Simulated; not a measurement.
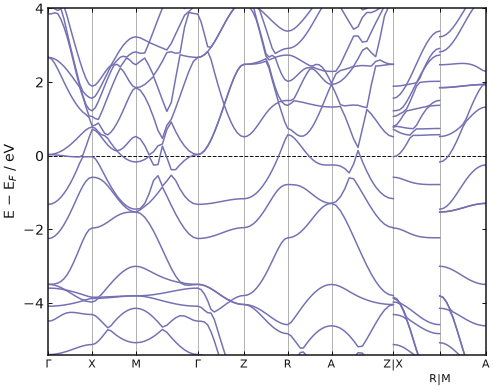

Band structure. Energies are counted from the Fermi level.

Structure: MgZr$_{2}$O$_{2}$, space group P4/mmm (No. 123), 5 atoms in the cell.

Computed with an electronic-structure code: DFT PBE, scalar-relativistic, plane waves, PAW, no spin polarisation, 8×8×10 k mesh, 420 eV cutoff, Gaussian smearing of 0.1 eV.

### Does this material conduct, going by its bands?

A metal: bands cross the Fermi level along this path.

### Which levels at A lie nearest to the Fermi level?

At A the nearest levels lie 0.25 eV below and 1.32 eV above the Fermi level.

The structure is an invented one, so it need not be a known or stable phase.

Run time: the PBE single point behind this (5 atoms in its input) took 69 s of wall time on one thread of Arm Neoverse V1, with a peak memory of 0.53 GiB. The host was shared, and the program was a development build.
